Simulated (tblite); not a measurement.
**C₄H₇NO₂: molecular dynamics**

C₄H₇NO₂ (acetoacetamide), computed with GFN2-xTB Langevin dynamics, gas phase (tblite 0.8.0).

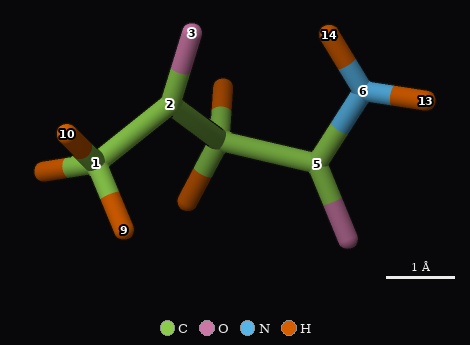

The structure as given in the input (stick view, seen at a tilt; atoms are numbered from 1 in the order of the input).

## Input file
```
{"job": {"kind": "md", "xc": "GFN2-xTB", "basis": "xTB", "temperature": 200, "steps": 2000, "every": 50}, "charge": 0, "multiplicity": 1}
C     -2.056597     0.335066     0.228753
C     -0.769003     0.809024    -0.376209
O     -0.553745     1.963428    -0.665099
C      0.284337    -0.258347    -0.560431
C      1.456365     0.033521     0.390441
N      2.042166     1.221714     0.147534
O      1.813731    -0.749672     1.236483
H     -2.518022    -0.403796    -0.423614
H     -1.845780    -0.145592     1.182415
H     -2.738732     1.168033     0.376814
H     -0.097778    -1.255306    -0.352559
H      0.674484    -0.208144    -1.578031
H      2.754013     1.543425     0.783268
H      1.553884     1.906349    -0.411931
```

The first line tells a small driver script what to run in tblite; the rest is the geometry in Å.

Run on 1 CPU thread, shared host.

Launched with:
```bash
OMP_NUM_THREADS=1 python <driver script> task.json out
```

## The program's output
```
t/fs     T/K      E/eV
    0.0   154.9   -630.91970
   25.0   121.2   -630.74431
   50.0   140.6   -630.67016
   75.0    96.2   -630.72595
  100.0   107.9   -630.63206
  125.0   140.4   -630.68756
  150.0   196.8   -630.68506
  175.0   202.3   -630.72578
  200.0   186.4   -630.65935
  225.0   162.5   -630.59764
  250.0   177.4   -630.53064
  275.0   148.1   -630.54604
  300.0   178.6   -630.69082
  325.0   234.1   -630.64700
  350.0   206.8   -630.49780
  375.0   319.1   -630.67091
  400.0   252.7   -630.50580
  425.0   208.0   -630.61526
  450.0   162.3   -630.56689
  475.0   224.1   -630.61778
  500.0   133.1   -630.50052
  525.0   206.8   -630.64734
  550.0    95.8   -630.43931
  575.0   203.8   -630.57751
  600.0   173.0   -630.63373
  625.0   164.8   -630.66935
  650.0   186.1   -630.70152
  675.0   191.5   -630.73720
  700.0   177.8   -630.74277
  725.0   162.5   -630.66735
  750.0   168.8   -630.50387
  775.0   275.1   -630.71478
  800.0   178.5   -630.53542
  825.0   215.3   -630.63264
  850.0   199.5   -630.69415
  875.0   184.6   -630.61722
  900.0   141.8   -630.63348
  925.0   178.0   -630.67117
  950.0   216.2   -630.64336
  975.0   237.5   -630.49072
 1000.0   239.5   -630.62135
```

## Trajectory as extended XYZ (Å, eV, eV/Å), 7 of the 41 frames kept, from step=0 to step=40
```
14
Properties=species:S:1:pos:R:3:forces:R:3 step=0 time_fs=0.0 energy=-630.91970 temperature=154.9
C    -2.0566    0.3351    0.2288    0.0011   0.0019  -0.0004
C    -0.7690    0.8090   -0.3762    0.0010  -0.0031   0.0005
O    -0.5537    1.9634   -0.6651   -0.0003   0.0013  -0.0002
C     0.2843   -0.2583   -0.5604   -0.0016  -0.0001  -0.0011
C     1.4564    0.0335    0.3904    0.0001   0.0014  -0.0037
N     2.0422    1.2217    0.1475    0.0015  -0.0012   0.0024
O     1.8137   -0.7497    1.2365    0.0009  -0.0027   0.0034
H    -2.5180   -0.4038   -0.4236   -0.0006  -0.0015  -0.0009
H    -1.8458   -0.1456    1.1824    0.0001  -0.0004   0.0006
H    -2.7387    1.1680    0.3768   -0.0007   0.0008   0.0004
H    -0.0978   -1.2553   -0.3526    0.0005   0.0019  -0.0003
H     0.6745   -0.2081   -1.5780   -0.0003  -0.0004   0.0013
H     2.7540    1.5434    0.7833   -0.0003   0.0000  -0.0003
H     1.5539    1.9063   -0.4119   -0.0013   0.0022  -0.0019
14
Properties=species:S:1:pos:R:3:forces:R:3 step=7 time_fs=175.0 energy=-630.72578 temperature=202.3
C    -2.1022    0.1080    0.1118    0.6383  -0.3967   0.8345
C    -0.7970    0.7356   -0.3030   -0.1515   1.7215  -0.3017
O    -0.6241    1.9499   -0.4763   -0.2974  -2.2516   0.4585
C     0.3024   -0.2657   -0.5153    0.3947  -0.0728  -0.3086
C     1.4058   -0.1334    0.5457   -0.0107   1.9715  -1.1593
N     1.9662    1.1305    0.5693   -0.2219  -0.9537   0.6016
O     1.7801   -1.0572    1.1990    0.2436  -0.4761   0.7094
H    -2.4031   -0.6240   -0.6264    0.0448  -0.2011  -0.0801
H    -1.9115   -0.4315    1.0856   -0.3296   0.5459  -0.9490
H    -2.8942    0.8274    0.2104   -0.1709   0.3344   0.2199
H    -0.0166   -1.3147   -0.5011   -0.1498   0.3505  -0.0753
H     0.7576   -0.0148   -1.4835    0.0425  -0.1967   0.1649
H     2.4900    1.3041    1.4167    0.1736   0.1618  -0.2271
H     1.5895    1.9465    0.0953   -0.2058  -0.5369   0.1123
14
Properties=species:S:1:pos:R:3:forces:R:3 step=13 time_fs=325.0 energy=-630.64700 temperature=234.1
C    -2.1075   -0.0667   -0.0655   -0.8723  -0.0254   0.7116
C    -0.7526    0.4231   -0.3529   -0.6625  -1.3616   0.2231
O    -0.5546    1.5790   -0.4822    1.1330   2.7663  -0.3782
C     0.2774   -0.6471   -0.4878    0.5063   0.5902   0.2972
C     1.4933   -0.3812    0.4277   -0.5797   0.3359   0.0801
N     2.0858    0.8164    0.1377   -1.0179  -1.0121  -0.4310
O     1.8012   -1.1617    1.2996    0.3497   0.4541  -0.3485
H    -2.3593   -0.8867   -0.6924   -0.4152  -0.4843  -0.8164
H    -2.0897   -0.5060    0.9240   -0.1385   0.1336   0.4824
H    -2.8405    0.7509   -0.1200    0.2199  -0.4047   0.0363
H    -0.2011   -1.5914   -0.2850    0.4076  -0.4457  -0.1547
H     0.6652   -0.4952   -1.4812    0.1052  -0.5749  -0.5848
H     2.8768    1.0561    0.6765    0.6329   0.4701   0.5103
H     1.5625    1.5242   -0.3871    0.3315  -0.4414   0.3727
14
Properties=species:S:1:pos:R:3:forces:R:3 step=20 time_fs=500.0 energy=-630.50052 temperature=133.1
C    -1.9088   -0.0004    0.0483    1.4798  -0.1175  -1.0469
C    -0.4477    0.2857   -0.3411   -0.7992   2.5345  -0.9128
O    -0.1252    1.3197   -0.9504   -0.5321  -1.6373   0.9228
C     0.5111   -0.7374    0.0411    1.6895  -2.4287  -0.6513
C     1.7203   -0.2625    0.8640   -1.0411   1.0044  -0.2254
N     2.1800    0.8682    0.3560    0.6864   1.6813  -1.0344
O     2.0760   -0.7955    1.8746    0.4334  -0.5851   0.3878
H    -2.1169   -0.7677   -0.7022   -0.5561  -0.1646   0.3347
H    -1.9346   -0.3930    1.0472   -0.2429  -0.1393   0.2249
H    -2.5674    0.8419   -0.1076    0.0826   0.1334   0.0909
H     0.1133   -1.5427    0.6356   -0.6838  -0.3097   0.1528
H     1.0401   -1.2833   -0.8341   -0.9204   1.0631   0.7831
H     2.9656    1.3389    0.7814   -0.0405  -0.0706   0.0931
H     1.6795    1.4134   -0.3921    0.4445  -0.9640   0.8807
14
Properties=species:S:1:pos:R:3:forces:R:3 step=27 time_fs=675.0 energy=-630.73720 temperature=191.5
C    -1.7875   -0.2049   -0.0835   -0.4964  -0.9342   0.5409
C    -0.3983    0.2334   -0.3221    0.0801   0.5735  -0.8694
O    -0.1132    1.2184   -0.9815   -0.1498  -0.5015   0.3382
C     0.6103   -0.6701    0.2935    0.2358   0.5074   0.8324
C     1.6798    0.1356    1.0486    0.4137   0.4710  -1.0036
N     2.1782    1.2106    0.3912   -0.4766  -0.7167  -0.1960
O     2.0881   -0.2083    2.1205    0.2121  -0.4126   0.9638
H    -1.8811   -1.3215   -0.2313   -0.0278   1.2453   0.1512
H    -1.9616    0.0225    0.9857   -0.2707  -0.2073  -0.4960
H    -2.4718    0.3460   -0.7151   -0.2267  -0.0520   0.0424
H     0.1812   -1.3696    1.0183   -0.0106   0.0500  -0.2556
H     1.0748   -1.2035   -0.5131    0.4632  -0.3593  -0.3176
H     2.9998    1.6385    0.7576    0.1813   0.3623   0.2183
H     1.7257    1.5587   -0.4438    0.0725  -0.0259   0.0509
14
Properties=species:S:1:pos:R:3:forces:R:3 step=33 time_fs=825.0 energy=-630.63264 temperature=215.3
C    -1.5858   -0.4101    0.2842   -0.6131   0.4070  -0.4438
C    -0.2687    0.0477   -0.1650    0.1919   0.9590  -0.6112
O    -0.0690    1.0458   -0.8209   -0.2842   0.1732  -0.2823
C     0.8750   -0.7664    0.2892    1.2121  -0.9647  -0.6714
C     1.7699    0.0729    1.1915   -0.3446   1.1421   0.7152
N     2.1699    1.2491    0.6140    0.1823  -1.3323   0.3363
O     1.9397   -0.2138    2.3576    0.3152   0.0583  -0.3187
H    -1.7598   -1.3947   -0.0768   -0.2584  -0.8392  -0.3862
H    -1.5072   -0.4762    1.3345   -0.2665   0.0077   1.3138
H    -2.3915    0.2520   -0.0293    0.0844  -0.0049   0.0706
H     0.5947   -1.7202    0.7575    0.1768   0.3952  -0.0441
H     1.4989   -0.9396   -0.6113   -0.2324  -0.3115   0.3056
H     2.7872    1.8440    1.1738   -0.5048  -0.2521  -0.7462
H     1.9378    1.3313   -0.3812    0.3413   0.5621   0.7623
14
Properties=species:S:1:pos:R:3:forces:R:3 step=40 time_fs=1000.0 energy=-630.62135 temperature=239.5
C    -1.4036    0.0443    0.8163    0.2567  -0.4125   0.0425
C    -0.3296    0.1230   -0.2198    0.7613   0.3883  -0.3949
O    -0.2475    1.0077   -1.0377   -0.1505  -0.1743  -0.1395
C     0.8369   -0.8418    0.0244    0.7606   1.1131  -0.0789
C     1.6687   -0.0591    1.1060   -0.1900   0.3684  -0.6845
N     2.2737    1.0609    0.6195    0.3978  -0.2036   1.6736
O     1.7037   -0.3460    2.2754   -0.0568  -0.2374  -0.1144
H    -1.6749   -0.9889    0.9946    0.0642  -0.0915   0.3071
H    -0.9422    0.4986    1.6912   -0.1125  -0.2518   0.2925
H    -2.2981    0.5925    0.5941   -0.2348   0.3917  -0.4030
H     0.4811   -1.7702    0.3741   -0.3359  -0.9306   0.8626
H     1.4954   -1.0848   -0.8303   -0.4400   0.6905   0.1185
H     2.7525    1.6791    1.2875   -0.3649  -0.6390  -0.3161
H     2.2591    1.4155   -0.2956   -0.3551  -0.0114  -1.1656
```

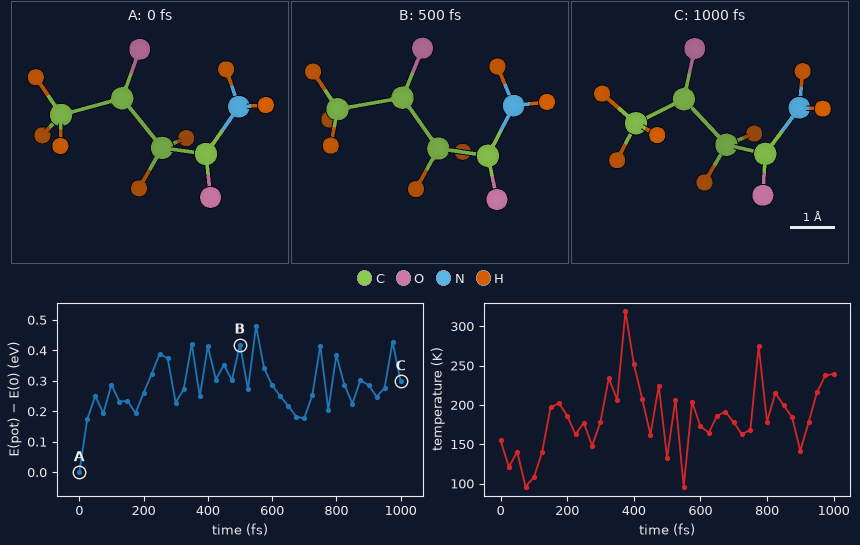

Frames of the molecular dynamics (ball-and-stick, seen at a tilt) above the curves, on which the letters mark them. The trajectory kept here has 41 frames over 1000 fs. The temperature starts at 155 K, ranges from 96 to 319 K and averages 187 K over the second half. The potential energy ends 0.298 eV above its first value. After an unweighted best fit of the last frame on the first, the root-mean-square displacement is 0.43 Å, and H9 has moved furthest (0.78 Å).

## Results in brief

- outcome: finished
- mean temperature over the second half: 187 K
- trajectory: 41 frames kept, 1000 fs
- wall time: 16 s
- peak memory: 0.18 GiB

Hardware used: one thread of Intel Xeon Platinum 8488C. The machine was shared with other jobs.
